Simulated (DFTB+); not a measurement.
## Geometry relaxation, with input and output: C$_{2}$H$_{4}$FO$_{2}$Si

The run: geometry relaxation of C$_{2}$H$_{4}$FO$_{2}$Si, multiplicity 2, SMILES CC(=O)O[SiH]F. Method and program: GFN2-xTB, R-SCC, dispersion built in (DFTB+ 25.1).

The geometry comes from this level: GFN2-xTB.

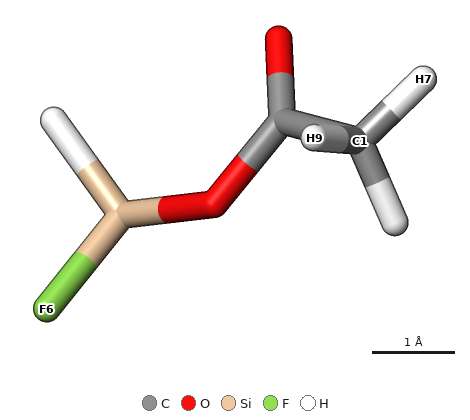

*The structure as given in the input (stick view, seen at a tilt; atoms are numbered from 1 in the order of the input).*

Bond lengths as drawn: C–C 1.50 Å, C–H 1.09 Å, C–O 1.20 to 1.33 Å, F–Si 1.61 Å, H–Si 1.44 Å and O–Si 1.65 Å.

**Input (dftb_in.hsd)**
```
Geometry = xyzFormat {
  <<< "input.xyz"
}
Driver = GeometryOptimisation {
  Optimiser = Rational {}
  MaxSteps = 100
  Convergence {
    GradElem = 0.001
  }
  AppendGeometries = Yes
}
Hamiltonian = xTB {
  Method = "GFN2-xTB"
  Filling = Fermi {
    Temperature [Kelvin] = 300
  }
  SpinPolarisation = Colinear {
    UnpairedElectrons = 1
  }
  SpinConstants {
    ShellResolvedSpin = No
    C = 0.0
    O = 0.0
    Si = 0.0
    F = 0.0
    H = 0.0
  }
}
Analysis {
  PrintForces = Yes
}
Options {
  WriteResultsTag = Yes
}
ParserOptions {
  ParserVersion = 14
}
```

**File input.xyz**
```
10

C      0.109970    -1.720270    -0.143130
C      0.482550    -0.273880    -0.286740
O      1.555100     0.145970    -0.631490
O     -0.523140     0.541360     0.026970
Si    -0.526020     2.185430    -0.071890
F     -1.768820     2.477210     0.913660
H      0.877610    -2.345490    -0.588750
H     -0.853030    -1.900230    -0.614260
H      0.018140    -1.957920     0.915350
H      0.627650     2.847810     0.480270
```

Machine: 1 thread of Intel Xeon (Sapphire Rapids), 64 GiB of memory available, shared host.

Launch command:
```bash
dftb+ > output.log
```

**Log**
```
|  DFTB+ development version (commit: a23bfb2)

Reading input file 'dftb_in.hsd'
Parser version: 14

--------------------------------------------------------------------------------

Processed input in HSD format written to 'dftb_pin.hsd'

Starting initialization...
--------------------------------------------------------------------------------
OpenMP threads:              1
Chosen random seed:          574398951
Current stacksize:           unlimited
Mode:                        Geometry optimisation relaxation
Self consistent charges:     Yes
SCC-tolerance:                 0.100000E-04
Max. scc iterations:                    100
Shell resolved Hubbard:      Yes
Spin polarisation:           Yes
Nr. of up electrons:            18.000000
Nr. of down electrons:          17.000000
Periodic boundaries:         No
Electronic solver:           Relatively robust
Mixer:                       Broyden mixer
Mixing parameter:                  0.200000
Nr. of chrg. vec. in memory:            100
Max. SCC-cycles:                        100
Max. nr. of geometry steps:             100
tblite library version:      0.3.0
-> parametrization:          GFN2-xTB
-> repulsion:                Yes
-> dispersion:               Yes
-> halogen bonding:          No
-> electrostatics:           Yes
   -> isotropic:             Yes
   -> anisotropic:           Yes
   -> third-order:           Yes
Electronic temperature:              0.950045E-03 H      0.258520E-01 eV
Initial charges:             Set automatically (system chrg:   0.000E+00)
Included shells:             C:  s, p
                             O:  s, p
                            Si:  s, p, d
                             F:  s, p
                             H:  s
Spin coupling constants:     C   1(s)-1(s):   0.000000E+00
                             C   1(s)-2(p):   0.000000E+00
                             C   2(p)-1(s):   0.000000E+00
                             C   2(p)-2(p):   0.000000E+00
                             O   1(s)-1(s):   0.000000E+00
                             O   1(s)-2(p):   0.000000E+00
                             O   2(p)-1(s):   0.000000E+00
                             O   2(p)-2(p):   0.000000E+00
                             Si  1(s)-1(s):   0.000000E+00
                             Si  1(s)-2(p):   0.000000E+00
                             Si  1(s)-3(d):   0.000000E+00
                             Si  2(p)-1(s):   0.000000E+00
                             Si  2(p)-2(p):   0.000000E+00
                             Si  2(p)-3(d):   0.000000E+00
                             Si  3(d)-1(s):   0.000000E+00
                             Si  3(d)-2(p):   0.000000E+00
                             Si  3(d)-3(d):   0.000000E+00
                             F   1(s)-1(s):   0.000000E+00
                             F   1(s)-2(p):   0.000000E+00
                             F   2(p)-1(s):   0.000000E+00
                             F   2(p)-2(p):   0.000000E+00
                             H   1(s)-1(s):   0.000000E+00
Extra options:
                             Mulliken analysis
                             Force calculation
Force type                   original

--------------------------------------------------------------------------------

***  Geometry step: 0

 iSCC Total electronic   Diff electronic      SCC error
    1   -0.20815959E+02    0.00000000E+00    0.94401069E+00
    2   -0.17177956E+02   -0.20815959E+02    0.18210431E+01
    3   -0.20628070E+02    0.36380028E+01    0.11663596E+01
    4   -0.21110867E+02   -0.34501134E+01    0.37203086E+00
    5   -0.21122975E+02   -0.48279719E+00    0.25087808E+00
    6   -0.21125900E+02   -0.12108267E-01    0.10149780E+00
    7   -0.21125566E+02   -0.29245649E-02    0.64788442E-01
    8   -0.21125572E+02    0.33411297E-03    0.28770029E-01
    9   -0.21125466E+02   -0.59453136E-05    0.12353341E-01
   10   -0.21125502E+02    0.10586396E-03    0.60644938E-02
   11   -0.21125486E+02   -0.35913412E-04    0.15834979E-02
   12   -0.21125486E+02    0.15208290E-04    0.99107275E-03
   13   -0.21125487E+02    0.26435229E-06    0.62207595E-03
   14   -0.21125480E+02   -0.63000672E-06    0.28557734E-03
   15   -0.21125482E+02    0.65139997E-05    0.15210338E-03
   16   -0.21125481E+02   -0.14085342E-05    0.88984488E-04
   17   -0.21125480E+02    0.40945411E-06    0.28722093E-04
   18   -0.21125480E+02    0.79120505E-06    0.70170445E-05

Total Energy:                      -20.9771462231 H         -570.8172 eV
Extrapolated to 0K:                -20.9771462231 H         -570.8172 eV
Total Mermin free energy:          -20.9771462231 H         -570.8172 eV
Force related energy:              -20.9771462231 H         -570.8172 eV

total energy  -2.0977146E+01 H       energy change -2.0977146E+01 H
gradient norm  7.4634223E-04 H/a0    max. gradient  3.9317635E-04 H/a0
step length    0.0000000E+00 a0      max. step      0.0000000E+00 a0

Geometry converged

--------------------------------------------------------------------------------
--------------------------------------------------------------------------------
SCC                                    +       0.02 ( 84.1%)       0.04 ( 88.6%)
--------------------------------------------------------------------------------
Missing                                +       0.00 ( 15.9%)       0.00 ( 11.4%)
Total                                  =       0.03 (100.0%)       0.04 (100.0%)
--------------------------------------------------------------------------------
```

**Results in brief**

```csv
quantity,value
outcome,converged
Mermin free energy,−20.977146 hartree
basis functions,33
largest force,0.024 eV/Å
dipole moment,1.15 D
peak memory,0.073 GiB
```

**Notes**

Settings chosen away from the usual ones: optimiser. Further notes kept with the run: no spin polarisation.

The DFTB+ run behind this (10 atoms in its input) needed 0.08 s of wall time on one thread of Intel Xeon Platinum 8488C (Sapphire Rapids). The machine was shared, so the time is rough.
